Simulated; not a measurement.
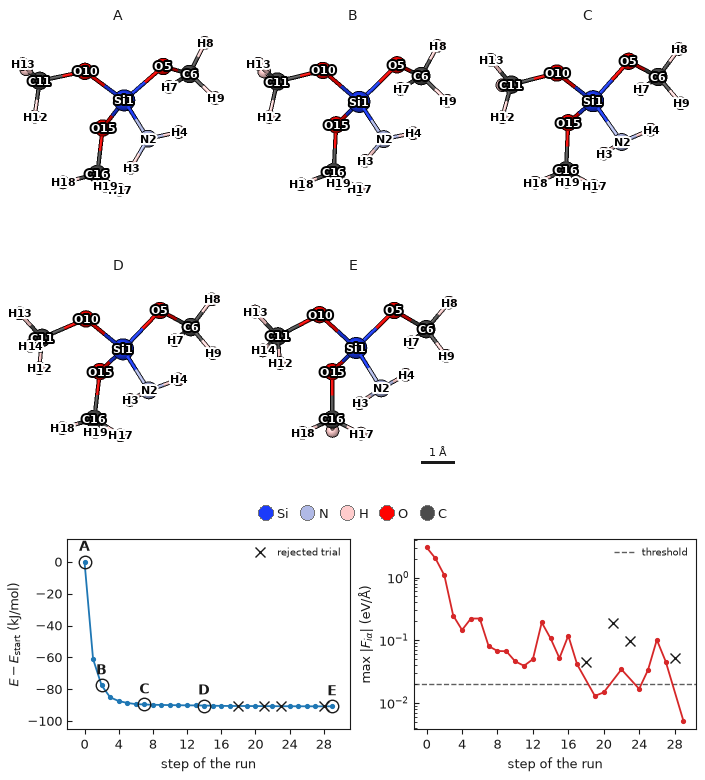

Frames of a relaxation of C$_{3}$H$_{11}$NO$_{3}$Si, marked on the history of the run. A ball-and-stick model, seen at a tilt.

The run prepares the start of a later molecular dynamics calculation, from a guessed geometry.

Method: RKS B3LYP/STO-3G.

Input
```yaml
crystal:
  periodic: [false, false, false]
  atoms:
    - { symbol: Si, position_ang: [0.0, 0.0, 0.0] }
    - { symbol: "N", position_ang: [0.0, 0.0, 1.82] }
    - { symbol: H, position_ang: [-0.877, -0.2713, 2.35] }
    - { symbol: H, position_ang: [0.877, 0.2713, 2.35] }
    - { symbol: O, position_ang: [1.5842, 0.0, -0.5594] }
    - { symbol: C, position_ang: [2.3503, -1.1632, -0.836] }
    - { symbol: H, position_ang: [1.7187, -1.9052, -1.3675] }
    - { symbol: H, position_ang: [3.2179, -0.8926, -1.4733] }
    - { symbol: H, position_ang: [2.7141, -1.6023, 0.1163] }
    - { symbol: O, position_ang: [-0.7913, 1.3709, -0.5594] }
    - { symbol: C, position_ang: [-2.1512, 1.4177, -0.9653] }
    - { symbol: H, position_ang: [-2.7687, 0.8215, -0.2614] }
    - { symbol: H, position_ang: [-2.5023, 2.4707, -0.9639] }
    - { symbol: H, position_ang: [-2.2473, 0.9975, -1.9882] }
    - { symbol: O, position_ang: [-0.7913, -1.3709, -0.5594] }
    - { symbol: C, position_ang: [-1.5365, -2.2685, 0.2501] }
    - { symbol: H, position_ang: [-1.2251, -2.1576, 1.3097] }
    - { symbol: H, position_ang: [-2.6187, -2.04, 0.1571] }
    - { symbol: H, position_ang: [-1.349, -3.3106, -0.083] }
basis:
  gaussian: { orbitals: STO-3G }
hamiltonian:
  xc: b3lyp
relax:
  f_tol: 0.02
  max_steps: 40
```

Run as
```bash
dft run input.yaml --threads 1 --pin off --max-ram 2048MiB --backend cpu --events-out ev --progress --plain --runs-dir out
```

**Describe the path.**

The largest move after the best rigid fit is that of H14, 0.98 Å. By element the largest moves are H 0.98 Å, N 0.35 Å, O 0.34 Å, C 0.26 Å, Si 0.20 Å. Near-neighbour distances that change, for instance: Si1–N2 1.820 → 1.768 Å, O10–C11 1.420 → 1.462 Å, Si1–O10 1.679 → 1.711 Å, N2–H3 1.060 → 1.049 Å. Among the angles between lasting bonds that change: H3–N2–H4 120.0° → 104.8°, Si1–O5–C6 125.0° → 111.7°, Si1–O15–C16 125.0° → 114.6°. Among other motions, groups turn about O10–C11 by about 25°, Si1–O10 by about 25°, Si1–O5 by about 20°. The energy falls by 90.8 kJ/mol in 25 accepted moves (29 points after the start). Largest force component: 3 eV/Å at the start, 0.0052 eV/Å at the end. The line search rejected the trial steps at points 18, 21, 23, 28 of the run, counted from 0. The forces were under the threshold at step 19 (counted from 0), but the run went on from there. Cost: 3.4 min on 1 thread of Arm Neoverse V1 (shared host), peak memory 0.17 GiB. From step 0 to 2: H3 moves most (0.29 Å), energy −77.6 kJ/mol. From step 2 to 7: H14 moves most (0.43 Å), energy −12.0 kJ/mol. From step 7 to 14: H14 moves most (0.35 Å), energy −0.67 kJ/mol. From step 14 to 29: H12 moves most (0.34 Å), energy −0.50 kJ/mol.

```tsv
step	E − E(0), kJ/mol	largest force component, eV/Å	note
0	0.00	3.0250	
1	-61.02	2.0176	
2	-77.60	1.0845	
3	-85.08	0.2473	
4	-87.46	0.1456	
5	-88.61	0.2216	
6	-89.37	0.2217	
7	-89.60	0.0806	
8	-89.78	0.0672	
9	-89.89	0.0666	
10	-89.98	0.0459	
11	-90.08	0.0390	
12	-90.13	0.0497	
13	-90.18	0.1919	
14	-90.27	0.1068	
15	-90.39	0.0517	
16	-90.47	0.1182	
17	-90.54	0.0410	
18	-90.51	0.0454	rejected
19	-90.57	0.0129	
20	-90.62	0.0147	
21	-90.47	0.1907	rejected
22	-90.67	0.0342	
23	-90.67	0.0963	rejected
24	-90.70	0.0167	
25	-90.73	0.0335	
26	-90.74	0.1013	
27	-90.76	0.0457	
28	-90.76	0.0526	rejected
29	-90.77	0.0052
```

Limits of the set-up: STO-3G is a minimal basis, so the numbers are rough.
